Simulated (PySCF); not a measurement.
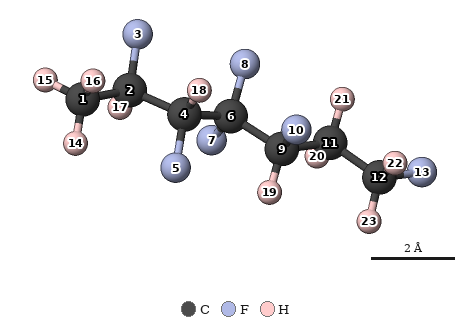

Fig. 1: The input geometry (ball-and-stick view, seen at a tilt; atoms are numbered from 1 in the order of the input). Bond lengths as drawn: C–C 1.52 to 1.54 Å, C–F 1.35 to 1.38 Å and C–H 1.09 to 1.10 Å.

Run report: C7H10F6, NMR shielding calculation

C7H10F6, computed with GIAO KT3/6-31G* NMR shielding, non-relativistic, gas phase (PySCF 2.14.0).

The geometry comes from this level: GFN2-xTB. Figures and captions count atoms from 1; the log counts them from 0 in places.

The input
```
{"job": {"xc": "KT3", "basis": "6-31G*", "kind": "nmr", "pop": false}, "charge": 0, "multiplicity": 1}
C      3.773441    -0.419911     0.515426
C      2.580491     0.480312     0.240898
F      2.797860     1.182583    -0.921356
C      1.290272    -0.335277     0.049283
F      1.168152    -1.236149     1.076395
C      0.014034     0.528908     0.035698
F     -0.000944     1.363541     1.111891
F      0.023650     1.335997    -1.048874
C     -1.275230    -0.316162     0.072035
F     -1.175443    -1.284332    -0.900326
C     -2.515649     0.533803    -0.160326
C     -3.778594    -0.315998    -0.064376
F     -4.880525     0.476145    -0.246580
H      3.620938    -0.962810     1.443006
H      4.670112     0.188174     0.596929
H      3.901649    -1.128207    -0.299748
H      2.445781     1.222664     1.037785
H      1.335650    -0.901975    -0.889430
H     -1.311385    -0.840586     1.035615
H     -2.546598     1.327940     0.587697
H     -2.461202     0.990130    -1.151148
H     -3.801804    -1.083671    -0.844017
H     -3.879409    -0.778135     0.923783
```

The first line tells a small driver script what to run in PySCF; the rest is the geometry in Å.

Launch command:
```bash
OMP_NUM_THREADS=1 python <driver script> task.json out
```

The program's output
```
coarse grid: 20320 points
cycle   1  E = -882.9179332977  dE =  1.546e+00  |g| = 1.463e+00  |ddm| = 4.356e+00
cycle   2  E = -881.9982737838  dE =  9.197e-01  |g| = 2.770e+00  |ddm| = 3.543e+00
cycle   3  E = -883.2609416559  dE = -1.263e+00  |g| = 2.311e-01  |ddm| = 2.586e+00
cycle   4  E = -883.2731299938  dE = -1.219e-02  |g| = 7.907e-02  |ddm| = 3.228e-01
cycle   5  E = -883.2744800129  dE = -1.350e-03  |g| = 2.478e-02  |ddm| = 7.945e-02
cycle   6  E = -883.2745980444  dE = -1.180e-04  |g| = 6.842e-03  |ddm| = 2.661e-02
cycle   7  E = -883.2746056933  dE = -7.649e-06  |g| = 2.164e-03  |ddm| = 6.941e-03
final grid: 201800 points
cycle   8  E = -883.1942982613  dE = -2.003e-04  |g| = 2.664e-02  |ddm| = 5.727e-02
cycle   9  E = -883.1940392784  dE =  2.590e-04  |g| = 4.748e-02  |ddm| = 5.528e-02
cycle  10  E = -883.1944081352  dE = -3.689e-04  |g| = 2.627e-03  |ddm| = 3.687e-02
cycle  11  E = -883.1944098249  dE = -1.690e-06  |g| = 3.156e-04  |ddm| = 3.067e-03
cycle  12  E = -883.1944098370  dE = -1.206e-08  |g| = 1.920e-04  |ddm| = 3.722e-04
cycle  13  E = -883.1944098434  dE = -6.379e-09  |g| = 2.481e-05  |ddm| = 1.636e-04
cycle  14  E = -883.1944098435  dE = -9.800e-11  |g| = 1.211e-05  |ddm| = 3.319e-05
```

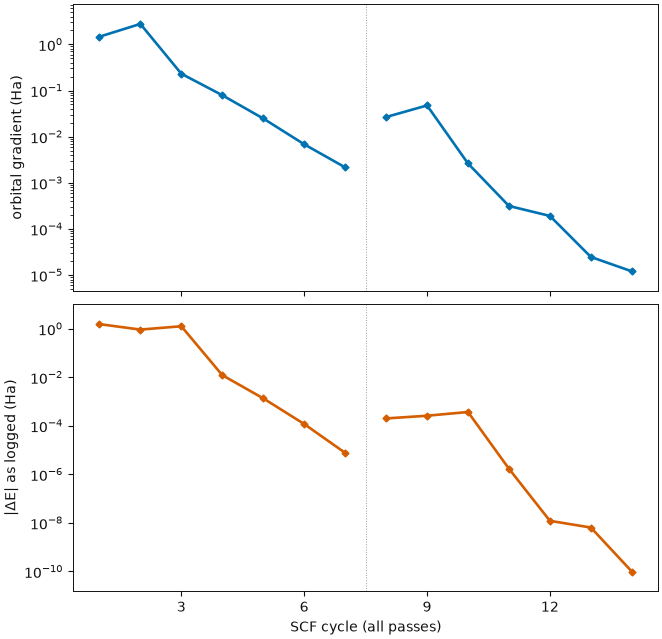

Fig. 2: Convergence of the self-consistent field: orbital gradient and size of the energy change against the SCF cycle. The dotted line marks the change from a coarse to the final integration grid. The first 7 cycles use a coarse grid, the final grid takes over at cycle 8, and the field converges after 14 cycles in all.

```
converged SCF energy = -883.1944098435

GIAO shielding tensors (ppm)
atom      isotropic    diamagn.    paramagn.     s11        s22        s33       span
  0 C      173.531     249.270     -75.739    161.976    168.160    190.457     28.482
  1 C      110.673     242.648    -131.976     73.935     98.132    159.951     86.015
  2 F      387.398     472.434     -85.036    376.752    390.380    395.061     18.309
  3 C      106.397     247.737    -141.341     86.703     94.105    138.381     51.678
  4 F      403.306     473.568     -70.262    368.557    402.423    438.940     70.383
  5 C       75.064     243.157    -168.093     66.948     73.399     84.846     17.898
  6 F      326.039     475.708    -149.668    242.349    350.094    385.675    143.327
  7 F      323.437     475.559    -152.122    245.272    341.639    383.400    138.128
  8 C      107.863     246.659    -138.796     78.017     96.759    148.813     70.796
  9 F      398.160     474.460     -76.299    379.251    399.368    415.862     36.611
 10 C      161.487     247.054     -85.567    146.234    163.231    174.996     28.762
 11 C      114.192     245.806    -131.615     77.471     97.324    167.781     90.310
 12 F      413.661     462.127     -48.466    382.070    411.400    447.512     65.443
 13 H       31.122      29.269       1.854     26.406     30.771     36.190      9.784
 14 H       31.030      27.333       3.697     27.282     28.866     36.943      9.661
 15 H       31.276      29.276       2.000     27.807     30.011     36.010      8.203
 16 H       27.108      30.121      -3.014     25.073     27.169     29.081      4.008
 17 H       27.675      31.933      -4.258     26.505     28.022     28.498      1.993
 18 H       27.546      31.953      -4.407     25.688     27.924     29.026      3.338
 19 H       30.480      30.262       0.218     25.604     31.608     34.226      8.622
 20 H       30.000      30.565      -0.565     25.826     31.590     32.585      6.760
 21 H       27.419      28.301      -0.882     22.251     29.542     30.464      8.212
 22 H       27.647      28.279      -0.632     22.942     29.721     30.278      7.336
```

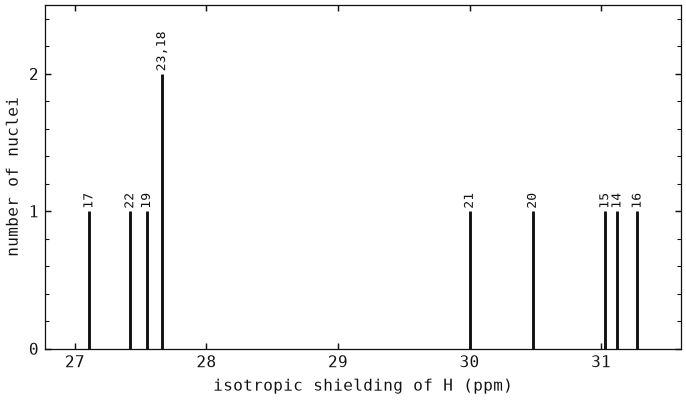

Fig. 3: Isotropic shieldings of the hydrogen nuclei in this fixed geometry, labelled by atom number; shielding grows to the right, so chemical shift grows to the left. The least shielded is H17 (27.1 ppm), the most shielded H16 (31.3 ppm).

Results in brief

- outcome: converged
- total energy: −883.194410 hartree
- HOMO: −7.13 eV
- LUMO: 0.63 eV
- dipole moment: 2.12 D
- isotropic shielding, C: 75.1 to 173.5 ppm
- isotropic shielding, F: 323.4 to 413.7 ppm
- isotropic shielding, H: 27.1 to 31.3 ppm
- hardware: 1 CPU thread, shared host
- wall time: 63 s
- peak memory: 0.88 GiB

Hardware: one thread of AMD EPYC 7B13. The machine was shared with other jobs.
